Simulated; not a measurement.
# Stack of 1T-ZnBr2 under Ga2Se2, shifted by two thirds of the diagonal in a perpendicular field

What dipole does a perpendicular field induce in the stack of 1T-ZnBr2 under Ga2Se2, shifted by two thirds of the diagonal, and does the gap follow? A positive field points along +c.

Calculated with an electronic-structure code; plane-wave DFT, PBE-D3(BJ), built-in PAW.

### 1. Set-up

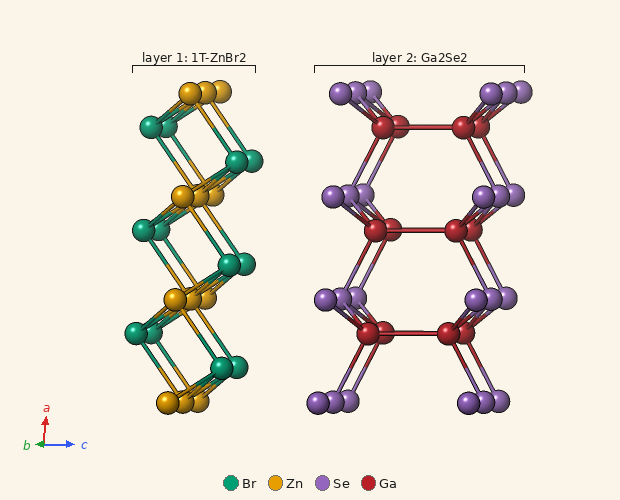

The cell as given, from the side, with the c axis across the page (bromine teal, zinc orange, selenium purple, gallium red). 3×2×1 cells are drawn. Bonds to atoms that aren't drawn are left out. Some periodic images of atoms are drawn too.

The cell holds 7 atoms: 2 Br, 1 Zn, 2 Se and 2 Ga. Its edges and angles: a = 3.568 Å, b = 3.568 Å, c = 52.046 Å, α = 90.0°, β = 90.0°, γ = 120.0°. Regions: layer 1: 1T-ZnBr2, 3 atoms (2 Br and 1 Zn); layer 2: Ga2Se2, 4 atoms (2 Se and 2 Ga). Vacuum lies along c.

### 2. Relaxation

The starting cell is a guess, so the in-plane lattice and the atoms are relaxed first, with the slab cut off from its images along the normal.

Contents of input.yaml:

```yaml
crystal:
  lattice:
    - [3.568297, 0.0, 0.0]
    - [-1.7841485, 3.0902358502, 0.0]
    - [0.0, 0.0, 52.0457377443]
  atoms:
    - { symbol: Br, position: [0.6666666667, 0.3333333333, 0.3986877869] }
    - { symbol: Zn, position: [0.0, 0.0, 0.4258430631] }
    - { symbol: Br, position: [0.3333333333, 0.6666666667, 0.4529983394] }
    - { symbol: Se, position: [0.0, 0.0, 0.5135220275] }
    - { symbol: Ga, position: [0.6666666667, 0.3333333333, 0.5339761998] }
    - { symbol: Ga, position: [0.6666666667, 0.3333333333, 0.5808580408] }
    - { symbol: Se, position: [0.0, 0.0, 0.6013122131] }
  periodic: [true, true, false]
kpoints:
  mp_grid: { grid: [12, 12, 1] }
hamiltonian:
  xc: pbe
  dispersion: d3bj
scf:
  occupations: { method: fermi_dirac, width: 0.05 }
  convergence: { dr2_threshold: 1.0e-09 }
relax:
  f_tol: 0.004
  max_steps: 90
  cell: {}
output:
  write_potential: true
  write_density: true
  volumetric_format: npy
```

Command:

```bash
$ dft run input.yaml --threads 4 --pin off --max-ram 6144MiB --backend cpu --events-out ev --progress --plain --runs-dir out
```

Numbers of over 12 decimals in the logs are rounded to 6 here.

What it wrote:

```text
Warning: relax.cell: scf.convergence.dr2_threshold = 1e-9 eV is looser than the 1.6582673862e-10 eV advised for a relaxation that steers and ends on the stress (1e-10 eV for each atom of the cell: 7, times the square of relax.cell.stress_2d_tol = 0.05 N/m over 20.5 Å (the atoms' height at the walk's start and 5 Å past either face), 2.434e-2 GPa, over a crystal's default 0.05). What an SCF threshold leaves in a stress goes as its square root, and in the free energy as the threshold itself, and one threshold admits the most on a small cell: [figures from the program's tests cut] Set scf.convergence.dr2_threshold to 1.6582673862e-10 eV or tighter. [rest of the remark cut]
Engine: dft, x86_64-unknown-linux-gnu
Pseudopotentials: kind: paw
Pseudopotential: Br, paw, valence charge 7, recommended cutoff 420 eV (normal), Br.paw
Pseudopotential: Zn, paw, valence charge 12, recommended cutoff 420 eV (normal), Zn.paw
Pseudopotential: Se, paw, valence charge 16, recommended cutoff 420 eV (normal), Se.paw
Pseudopotential: Ga, paw, valence charge 13, recommended cutoff 420 eV (normal), Ga.paw
Functional definition: PBE
  parameter kappa = 0.804
  parameter beta = 0.066725
  exchange = pbe_x(kappa = kappa, mu = beta*pi^2/3)
  correlation = pbe_c(beta = beta)
Crystal: 7 atoms, lattice volume = 573.902 Å³
Basis set: ecut = 420 eV, 11063 PW (Γ), exchange–correlation on 48×48×720 points (8 copies of the dense FFT grid, shifted against one another)
Bands: 51, of which v1, the nominal top of the filled ones, is band 42 counted from 1 (41 counted from 0)
Symmetry: 6 space group operations
Space group: P3m1 (ITA 156), of the structure as read, at distance tolerance 8.3e-5 Å
k-points: 19 of 144 (time reversal used)
Non-local potential: Br, projectors of the file, l = 0: 2, l = 1: 2, l = 2: 2
Non-local potential: Zn, projectors of the file, l = 0: 2, l = 1: 2, l = 2: 3, l = 3: 1
Non-local potential: Se, projectors of the file, l = 0: 2, l = 1: 2, l = 2: 3, l = 3: 1
Non-local potential: Ga, projectors of the file, l = 0: 2, l = 1: 2, l = 2: 3, l = 3: 1
PAW form: soft (Blöchl's): semilocal exchange-correlation on the pseudo side does not see the compensation charge
PAW one-centre angular grid: Br, 110 points (default); XC on 64 Gauss nodes
PAW one-centre angular grid: Zn, 590 points (default); XC on 64 Gauss nodes
PAW one-centre angular grid: Se, 590 points (default); XC on 64 Gauss nodes
PAW one-centre angular grid: Ga, 590 points (default); XC on 64 Gauss nodes
Initial density: superposition of atomic densities (neutral atoms: chi_scale 0, normalization atom), corrected by the library's trained network
Initial wavefunctions: pseudopotential atomic-orbital guess
Functional: x = pbe(κ = 0.804, μ = 0.219515), c = pbe(β = 0.066725)
SCF iter   1: F=—  HF=-27395.164039 eV  |F-HF|=—  |Δ(HF+E_count)|=         —  Δρ=1.10e-3  dr2=6.99e-2  ethr=1.77e-3  ⟨swp⟩=16.4  Hψ=6195  notcnv=0  defer=9
preconditioner: auto → Resta (q_TF=auto, 1.981 Å⁻¹)  ε∞=1.8  [insulator: Δε(μ)=2.141 eV  Ē_g=13.690 eV  σ=0.050 eV  W_gap=1.00  n_scr=32 (ndim 8)  ℏωp=12.4 eV  f_vac=0.728  D(μ)=0.00/eV (n_scr^D=0)  ε∞_Penn≈1.8  vacuum switching on, ρ_ref=1.4e-2 e/Å³]
SCF iter   2: F=—  HF=-27395.157580 eV  |F-HF|=—  |Δ(HF+E_count)|=   6.46e-3  Δρ=9.28e-4  dr2=3.33e-2  ethr=8.33e-5  ⟨swp⟩=4.1  Hψ=2170  notcnv=0  defer=69
SCF iter   3: F=—  HF=-27395.152913 eV  |F-HF|=—  |Δ(HF+E_count)|=   4.67e-3  Δρ=3.55e-4  dr2=3.98e-3  ethr=3.96e-5  ⟨swp⟩=3.1  Hψ=1354  notcnv=0  defer=62
SCF iter   4: F=—  HF=-27395.152693 eV  |F-HF|=—  |Δ(HF+E_count)|=   2.20e-4  Δρ=2.83e-4  dr2=1.23e-3  ethr=4.74e-6  ⟨swp⟩=3.3  Hψ=1903  notcnv=0  defer=60
SCF iter   5: F=—  HF=-27395.152557 eV  |F-HF|=—  |Δ(HF+E_count)|=   1.36e-4  Δρ=1.06e-4  dr2=7.38e-5  ethr=1.47e-6  ⟨swp⟩=2.4  Hψ=1409  notcnv=0  defer=60
SCF iter   6: F=—  HF=-27395.152609 eV  |F-HF|=—  |Δ(HF+E_count)|=   5.28e-5  Δρ=4.82e-5  dr2=1.28e-5  ethr=8.79e-8  ⟨swp⟩=3.2  Hψ=2096  notcnv=0  defer=60
SCF iter   7: F=—  HF=-27395.152607 eV  |F-HF|=—  |Δ(HF+E_count)|=   2.39e-6  Δρ=2.03e-5  dr2=2.85e-6  ethr=1.52e-8  ⟨swp⟩=2.4  Hψ=1603  notcnv=0  defer=60
SCF iter   8: F=—  HF=-27395.152630 eV  |F-HF|=—  |Δ(HF+E_count)|=   2.35e-5  Δρ=5.64e-6  dr2=2.44e-7  ethr=3.39e-9  ⟨swp⟩=3.0  Hψ=1873  notcnv=0  defer=61
SCF iter   9: F=—  HF=-27395.152631 eV  |F-HF|=—  |Δ(HF+E_count)|=   1.82e-7  Δρ=2.61e-6  dr2=5.10e-8  ethr=2.90e-10  ⟨swp⟩=2.9  Hψ=1875  notcnv=0  defer=61
SCF iter  10: F=—  HF=-27395.152631 eV  |F-HF|=—  |Δ(HF+E_count)|=   4.43e-8  Δρ=9.74e-7  dr2=4.68e-9  ethr=6.07e-11  ⟨swp⟩=2.8  Hψ=1808  notcnv=0  defer=61
SCF iter  11: F=-27395.152631 eV  HF=-27395.152631 eV  |F-HF|=8.22e-10  |Δ(HF+E_count)|=   1.27e-8  Δρ=2.35e-7  dr2=4.69e-10  ethr=1.19e-12  ⟨swp⟩=11.7  Hψ=7830  notcnv=0
SCF 1 converged in 11 iterations: F = -27395.152631 eV  dr2 = 4.69e-10
  greatest PAW one-centre occupation: 1.000 electrons in one spin orbital (limit 2), on the Se atom at site 3 (counted from 0), in its partial waves of l = 2
relax step   1: F+E_penalty+E_count = -27395.15263069 eV  Δ(F+E_penalty+E_count) = +0.000e0 eV  max|allowed force component| = 2.102e0 eV/Å  Δτ_max = 0.0000 Å  P = +18.534 N/m  Ω = 573.902 Å³  fix = [c, alpha, beta]  reactions: c +0.000 N/m  (11 SCF iters, accepted)
Crystal: 7 atoms, lattice volume = 609.752 Å³
Basis set: ecut = 420 eV, 11897 PW (Γ), exchange–correlation on 48×48×720 points (8 copies of the dense FFT grid, shifted against one another)
Initial density: handed on by an earlier stage of this run
Initial wavefunctions: those handed on with the density
iter 1 solved again at ethr=1.53e-4 eV; its pass at ethr=3.10e-3 eV (dr2=1.28e-1 eV) is discarded
SCF iter   1: F=—  HF=-27396.020960 eV  |F-HF|=—  |Δ(HF+E_count)|=         —  Δρ=4.13e-3  dr2=1.27e-1  ethr=1.53e-4  ⟨swp⟩=4.0  Hψ=6191  notcnv=0  defer=1
preconditioner: auto → Resta (q_TF=auto, 1.961 Å⁻¹)  ε∞=1.8  [insulator: Δε(μ)=1.992 eV  Ē_g=13.232 eV  σ=0.050 eV  W_gap=1.00  n_scr=32 (ndim 8)  ℏωp=12.0 eV  f_vac=0.721  D(μ)=0.00/eV (n_scr^D=0)  ε∞_Penn≈1.8  vacuum switching on, ρ_ref=1.3e-2 e/Å³]
SCF iter   2: F=—  HF=-27396.004939 eV  |F-HF|=—  |Δ(HF+E_count)|=   1.60e-2  Δρ=2.03e-3  dr2=3.66e-2  ethr=1.51e-4  ⟨swp⟩=4.3  Hψ=1647  notcnv=0  defer=5
SCF iter   3: F=—  HF=-27396.004051 eV  |F-HF|=—  |Δ(HF+E_count)|=   8.88e-4  Δρ=1.29e-3  dr2=2.50e-2  ethr=4.36e-5  ⟨swp⟩=3.9  Hψ=1656  notcnv=0  defer=21
SCF iter   4: F=—  HF=-27396.003165 eV  |F-HF|=—  |Δ(HF+E_count)|=   8.86e-4  Δρ=4.73e-4  dr2=9.93e-3  ethr=2.98e-5  ⟨swp⟩=3.0  Hψ=1251  notcnv=0  defer=43
[...]
relax step   5: F+E_penalty+E_count = -27396.08358045 eV  Δ(F+E_penalty+E_count) = -2.556e-4 eV  max|allowed force component| = 5.966e-3 eV/Å  Δτ_max = 0.0170 Å  P = +0.011 N/m  Ω = 637.578 Å³  energy of the carried Pulay correction = -4.843e-3 eV  fix = [c, alpha, beta]  reactions: c +0.000 N/m  (8 SCF iters, accepted)
[...]
relax step   6: F+E_penalty+E_count = -27396.08357993 eV  Δ(F+E_penalty+E_count) = +5.270e-7 eV  max|allowed force component| = 2.030e-3 eV/Å  Δτ_max = 0.0014 Å  P = +0.002 N/m  Ω = 637.636 Å³  energy of the carried Pulay correction = -4.847e-3 eV  fix = [c, alpha, beta]  reactions: c +0.000 N/m  (6 SCF iters, accepted)
Basis set: ecut = 420 eV, 12533 PW (Γ), exchange–correlation on 54×54×720 points (8 copies of the dense FFT grid, shifted against one another)
Initial wavefunctions: pseudopotential atomic-orbital guess (no wavefunctions were taken with the density)
iter 1 solved again at ethr=1.58e-6 eV; its pass at ethr=3.10e-3 eV (dr2=1.32e-3 eV) is discarded
SCF iter   1: F=—  HF=-27396.046117 eV  |F-HF|=—  |Δ(HF+E_count)|=         —  Δρ=5.67e-4  dr2=7.10e-5  ethr=1.58e-6  ⟨swp⟩=4.7  Hψ=9226  notcnv=0
preconditioner: auto → Resta (q_TF=auto, 1.946 Å⁻¹)  ε∞=1.8  [insulator: Δε(μ)=1.939 eV  Ē_g=13.089 eV  σ=0.050 eV  W_gap=1.00  n_scr=62 (ndim 8)  ℏωp=11.8 eV  f_vac=0.720  D(μ)=0.00/eV (n_scr^D=0)  ε∞_Penn≈1.8  vacuum switching on, ρ_ref=1.2e-2 e/Å³]
SCF iter   2: F=—  HF=-27396.075263 eV  |F-HF|=—  |Δ(HF+E_count)|=   2.91e-2  Δρ=2.89e-4  dr2=4.44e-5  ethr=8.45e-8  ⟨swp⟩=3.1  Hψ=2017  notcnv=0
SCF iter   3: F=—  HF=-27396.084782 eV  |F-HF|=—  |Δ(HF+E_count)|=   9.52e-3  Δρ=1.28e-4  dr2=4.43e-5  ethr=5.28e-8  ⟨swp⟩=2.7  Hψ=1580  notcnv=0
SCF iter   4: F=—  HF=-27396.087392 eV  |F-HF|=—  |Δ(HF+E_count)|=   2.61e-3  Δρ=4.38e-5  dr2=1.73e-5  ethr=5.28e-8  ⟨swp⟩=2.4  Hψ=1257  notcnv=0
SCF iter   5: F=—  HF=-27396.087733 eV  |F-HF|=—  |Δ(HF+E_count)|=   3.41e-4  Δρ=1.89e-5  dr2=3.69e-7  ethr=2.06e-8  ⟨swp⟩=2.1  Hψ=1292  notcnv=0  defer=1
SCF iter   6: F=—  HF=-27396.087856 eV  |F-HF|=—  |Δ(HF+E_count)|=   1.23e-4  Δρ=5.28e-6  dr2=6.75e-8  ethr=4.39e-10  ⟨swp⟩=3.1  Hψ=2005  notcnv=0  defer=1
SCF iter   7: F=—  HF=-27396.087870 eV  |F-HF|=—  |Δ(HF+E_count)|=   1.38e-5  Δρ=1.35e-6  dr2=1.37e-8  ethr=8.03e-11  ⟨swp⟩=2.7  Hψ=1555  notcnv=0  defer=2
SCF iter   8: F=—  HF=-27396.087872 eV  |F-HF|=—  |Δ(HF+E_count)|=   1.49e-6  Δρ=4.76e-7  dr2=2.92e-9  ethr=1.63e-11  ⟨swp⟩=2.9  Hψ=1653  notcnv=0  defer=2
iter 9 met the thresholds in force, and the SCF goes on: an eigenvalue changes by 3.99 meV, over its tolerance of 1.04 meV (output.eigenvalues, Limitations)
SCF iter   9: F=-27396.087872 eV  HF=-27396.087872 eV  |F-HF|=5.06e-9  |Δ(HF+E_count)|=   1.33e-7  Δρ=1.33e-7  dr2=1.36e-10  ethr=1.19e-12  ⟨swp⟩=21.8  Hψ=8335  notcnv=0
iter 10 met the thresholds in force, and the SCF goes on: an eigenvalue changes by 1.42 meV, over its tolerance of 1.03 meV (output.eigenvalues, Limitations)
SCF iter  10: F=-27396.087872 eV  HF=-27396.087872 eV  |F-HF|=2.21e-8  |Δ(HF+E_count)|=   1.67e-8  Δρ=7.40e-8  dr2=2.44e-11  ethr=1.00e-12  ⟨swp⟩=7.2  Hψ=6390  notcnv=0
Mixer restart at iter 10: flushing history
SCF iter  11: F=-27396.087872 eV  HF=-27396.087872 eV  |F-HF|=2.40e-10  |Δ(HF+E_count)|=   2.16e-8  Δρ=6.96e-8  dr2=1.04e-10  ethr=1.00e-12  ⟨swp⟩=7.4  Hψ=6295  notcnv=0
SCF 7 converged in 11 iterations: F = -27396.087872 eV  dr2 = 1.04e-10
relax step   7: F+E_penalty+E_count = -27396.08787171 eV  Δ(F+E_penalty+E_count) = -4.292e-3 eV  max|allowed force component| = 2.223e-3 eV/Å  Δτ_max = 0.0000 Å  P = +0.000 N/m  Ω = 637.636 Å³  fix = [c, alpha, beta]  reactions: c +0.000 N/m  stress off target by 7.43e-5 N/m on what of the cell is left free  SCF on the basis re-selected at this cell (its energy is not comparable with the rows above)  (11 SCF iters)
basis re-selected at this cell: Δ(F+E_penalty+E_count) = -4.292e-3 eV, ΔP = -0.002 N/m vs the last step (what re-selecting the basis moved, of the pressure what is left beyond the Pulay correction that the steps carried, after the strain that the cell walked since its last selection, with what the two solves' SCF thresholds leave and, on support functions, any second-order correction that the steps lacked; it is no measure of the basis error at this ecutwfc). The dense FFT grid was sized anew with the basis: this SCF ran on 27×27×360 points, the steps before it on 24×24×360, so part of this shift can come from that change (see relax.cell in the input reference). [rest of the remark cut]
SCF converged after 11 iterations
an eigenvalue changed by more than its tolerance at an iteration that met the thresholds in force, so the SCF went on 2 times, its first undamped step at iteration 10: the last check found none over its tolerance
Free energy (F): -27396.087872 eV
Harris-Foulkes:  -27396.087872 eV  (|F-HF|=2.40e-10)
Internal energy: -27396.087872 eV  (E = F + TS)
E sigma→0 (E₀):  -27396.087872 eV
Fermi energy:    -4.701142 eV
--- Per-component energies (eV) ---
  E_band       = -1956.938188
  E_kinetic    = 864.638530
  E_local      = -466572.784826  (includes V_loc(G=0)·N_el)
  E_nonlocal   = 417.018660
  E_hartree    = 232357.275506
  E_xc         = -1010.487461
  E_vxc        = -568.449057  (∫ρ·V_xc dr)
  E_paw        = -14125.747896  (= ΣΔE_a)
  E_vpaw       = -811.909273  (= ΣTr[D̂ρ^β])
  E_aug_tail   = -0.001740  (compensation charges beyond the density's cutoff)
  E_ewald      = 220675.730892
  E_disp       = -1.729535  (pairwise vdW)
  E_smearing   = -0.000000  (= −TS)
  E_closure    = 0.000000  (closes the sum)
  Σ components = -27396.087872   (vs F -27396.087872, Δ=0.00e0)
--- Forces (eV/Å), atoms counted from 1 ---
  atom   1  Br    -0.00000000     0.00000000     0.00194579
  atom   2  Zn    -0.00000000     0.00000000    -0.00102271
  atom   3  Br     0.00000000    -0.00000000    -0.00099643
  atom   4  Se     0.00000000    -0.00000000     0.00167194
  atom   5  Ga    -0.00000000     0.00000000    -0.00222301
  atom   6  Ga    -0.00000000     0.00000000     0.00196498
  atom   7  Se     0.00000000    -0.00000000    -0.00134123
  max |Σ_I F_I| component: 6.67e-7 eV/Å
--- 2D stress c σ (N/m, compression-positive) ---
        0.000074       0.000000      -0.000000
        0.000000       0.000074      -0.000000
       -0.000000      -0.000000       0.000000
  P = ½ c Tr σ = 0.0001 N/m
--- Band table (eV; the first three rows and the last of 19) ---
  k-point 0: bands = [... 38 lower, -6.3078, -6.1787, -6.1787, -5.8329, -3.7944, -3.1746, -2.7239, -1.5112 (-1.5112°), ... 5 higher]
  k-point 1: bands = [... 38 lower, -6.7019, -6.4270, -6.2840, -5.7551, -3.3481, -2.9217, -2.2885, -1.2709 (-1.2709°), ... 5 higher]
  k-point 2: bands = [... 38 lower, -7.0935, -6.7190, -6.5459, -5.7555, -2.7995, -2.5820, -2.3231, -0.9777 (-0.9777°), ... 5 higher]
  k-point 18: bands = [... 38 lower, -7.6800, -7.6749, -7.3206, -7.1931, -3.1961, -2.7629, -2.4510, -1.0954, ... 5 higher]
  ° read free of the cell's end (the report's vacuum.weakly_bound_levels)
--- Relaxed structure (6 steps of the walk, 6 accepted, 1 SCFs on fresh bases) ---
  F+E_penalty+E_count = -27396.08787171 eV   max|allowed force component| = 2.223e-3 eV/Å   (the final SCF, on the basis selected at the relaxed cell)
  cell:  # Å, volume = 637.6359 Å³
    - [3.761218, 7.139502665805283e-18, 0]
    - [-1.880609, 3.257310, 0]
    - [0, 0, 52.0457377443]
  atoms:
    - { symbol: Br, position: [0.666667, 0.333333, 0.394433] }
    - { symbol: Zn, position: [-5.183166473379325e-17, -4.2294210461295103e-17, 0.422985] }
    - { symbol: Br, position: [0.333333, 0.666667, 0.451432] }
    - { symbol: Se, position: [-4.7432331019864795e-17, -4.229421046129527e-17, 0.513381] }
    - { symbol: Ga, position: [0.666667, 0.333333, 0.536091] }
    - { symbol: Ga, position: [0.666667, 0.333333, 0.583050] }
    - { symbol: Se, position: [-3.989329563077063e-17, -4.229421046129527e-17, 0.605826] }
```

It took 4.8 min on 4 threads of Intel Xeon at 2.50GHz (Skylake/Cascade Lake), shared host; peak memory 1.4 GiB; 17 min of CPU time.

Relaxation path:

| step | energy less that of the first step (eV) | largest force component (eV/Å) | volume (Å³) |
| --- | --- | --- | --- |
| 1 | 0.0000 | 2.1021 | 573.90 |
| 2 | -0.8499 | 0.4386 | 609.75 |
| 3 | -0.9217 | 0.2070 | 636.42 |
| 4 | -0.9307 | 0.0283 | 638.25 |
| 5 | -0.9309 | 0.0060 | 637.58 |
| 6 | -0.9309 | 0.0020 | 637.64 |
| 7* | -0.9352 | 0.0022 | 637.64 |

Relaxation steps marked * repeat the geometry before them on a plane-wave basis chosen anew for their cell, so energy and pressure can jump there.

Forces are held to the 6 operations that the run works with; a distortion that breaks them can't arise in this run.

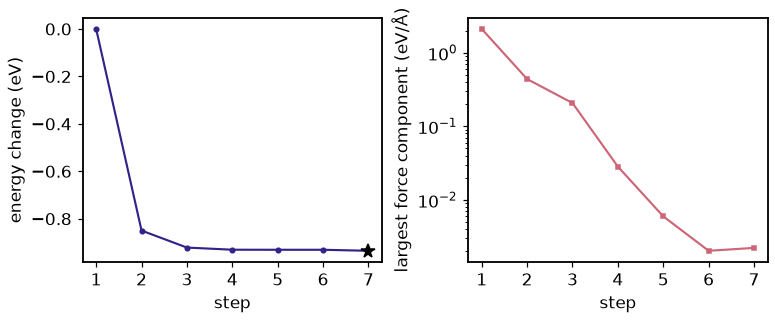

Energy and largest force along the relaxation. Stars mark steps on a basis chosen anew.

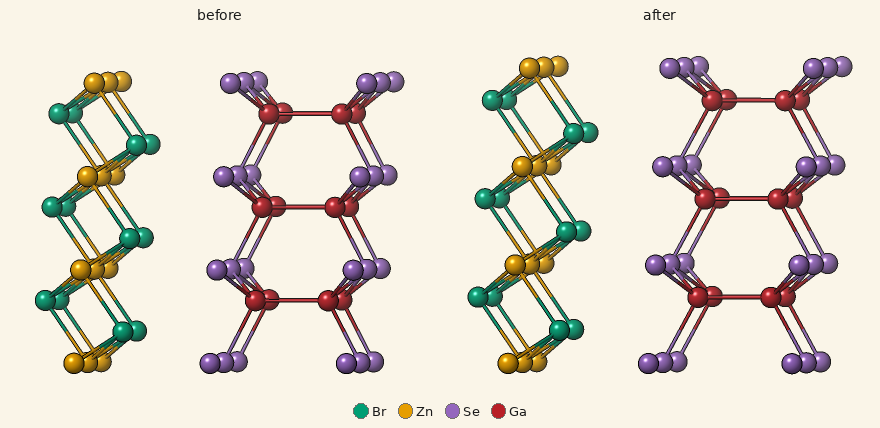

The structure before and after the relaxation, drawn at the same scale. Bonds to atoms that aren't drawn are left out.

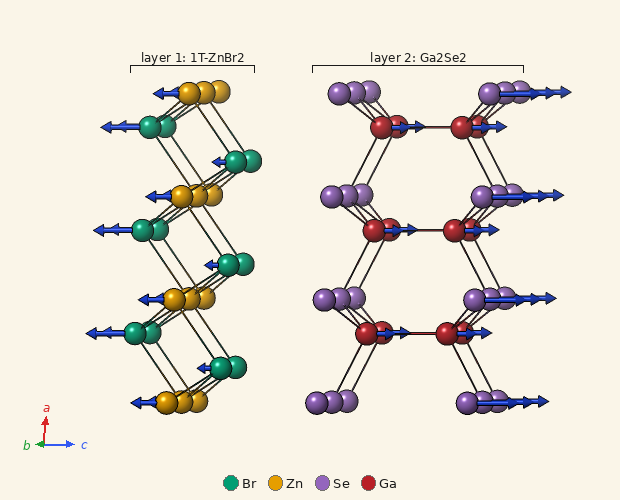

Displacements in the relaxation, exaggerated, measured against the changing cell; the longest in the cell stands for 0.23 Å. Bonds to atoms that aren't drawn are left out. 3×2×1 cells are drawn. Some periodic images of atoms are drawn too.

| cell as run | before | after | change |
| --- | --- | --- | --- |
| a (Å) | 3.568 | 3.761 | +5.4 % |
| b (Å) | 3.568 | 3.761 | +5.4 % |

The atoms that moved most (Å, along periodic axes as changes of fractional coordinates times the final cell, across vacuum about the mean position):

| atom | dx | dy | dz | length |
| --- | --- | --- | --- | --- |
| Se7 | 0.000 | 0.000 | 0.235 | 0.235 |
| Br1 | 0.000 | 0.000 | -0.221 | 0.221 |
| Zn2 | 0.000 | 0.000 | -0.149 | 0.149 |
| Ga6 | 0.000 | 0.000 | 0.114 | 0.114 |
| Ga5 | 0.000 | 0.000 | 0.110 | 0.110 |
| Br3 | 0.000 | 0.000 | -0.082 | 0.082 |
| Se4 | 0.000 | 0.000 | -0.007 | 0.007 |

Numbers from this step:

* gap on the k-mesh: 1.941 eV

The lattice constant a goes from 3.568 to 3.761 Å.

(Part 1 of 2 ends here.)

[Logs are printed without paths, hosts, clocks, repeated set-up lines and the standing remarks that a program may print on its own settings, such as how far it seeks lower states.]

[Hosts, paths, dates, database ids (printed as entryN), source tags and the programs' standing remarks are cut or masked in the printed files.]

[Maps of the electrostatic potential energy from the program leave out the sawtooth potential of an applied field or a dipole correction, so their vacuum need not be flat; planar profiles and work functions include it.]
